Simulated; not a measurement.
**Run report: CH₂BN, single-point calculation**

- system: CH₂BN
- method: PBE/pcseg-1, RKS, dispersion D3(BJ)-ATM

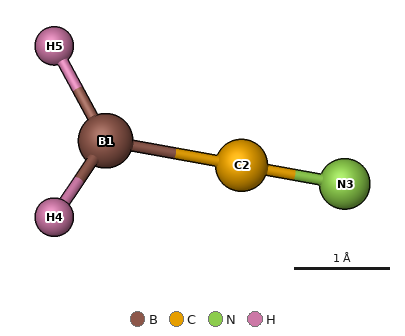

Figure 1. The structure as given in the input (ball-and-stick view, seen at an oblique angle; atoms are numbered from 1 in the order of the input).

Input file:
```yaml
crystal:
  periodic: [false, false, false]
  atoms:
    - {symbol: B, position_ang: [-2.374660, -0.970850, 1.449660]}
    - {symbol: C, position_ang: [-1.423610, -0.128530, 2.287110]}
    - {symbol: N, position_ang: [-0.702460, 0.510390, 2.922170]}
    - {symbol: H, position_ang: [-2.001400, -2.022480, 1.040240]}
    - {symbol: H, position_ang: [-3.465660, -0.555160, 1.227070]}
basis:
  gaussian:
    orbitals: pcseg-1.json
    ghost_atoms: [{symbol: C, position_ang: [0.479900, -0.155100, 0.247200]}, {symbol: O, position_ang: [-0.479900, 0.155100, -0.247200]}]
hamiltonian:
  xc: {name: PBE}
  dispersion: d3bjatm
```

Run on 1 thread of Intel Xeon @ 2.70GHz, 189 GiB of memory available, shared host.

Run as:
```bash
dft run molecule.yaml --threads 1 --pin off --max-ram 2610MiB --events-out events.jsonl --progress --plain --runs-dir runs
```

Output:
```
Functional definition: PBE
  name "PBE"
  parameter kappa = 0.804
  parameter beta = 0.06672455060314922
  exchange = pbe_x(kappa = kappa, mu = beta*pi^2/3)
  correlation = pbe_c(beta = beta)
806 factors; their error is unknown
mean field evaluation 1: about -3225.9263 eV, gradient 3.7e1 eV
mean field evaluation 2: about -3215.9083 eV, gradient 7.1e1 eV
mean field evaluation 4: about -3229.5702 eV, gradient 5.2e0 eV
mean field evaluation 8: about -3229.6333 eV, gradient 1.1e-1 eV
mean field -3229.63336603 eV, -118.6868370775 hartree, gradient 1.9e-5 eV, S^2 0.000000; 0 other end points of the search recorded, 0 dependent functions left out
reference -3229.63339781 eV, -118.6868382453 hartree; 10, 10 occupied and 70, 70 virtual orbitals, 806 factors
Total energy: -3229.69482634 eV, -118.6890957022 hartree
```

Summary:

| quantity | value |
| --- | --- |
| outcome | converged |
| total energy | −118.689096 hartree |
| SCF energy | −118.686838 hartree |
| dispersion energy | −0.002257 hartree |
| basis functions | 80 |
| SCF solution under orbital rotations | stable |
| wall time | 0.91 s |
| peak memory | 0.11 GiB |
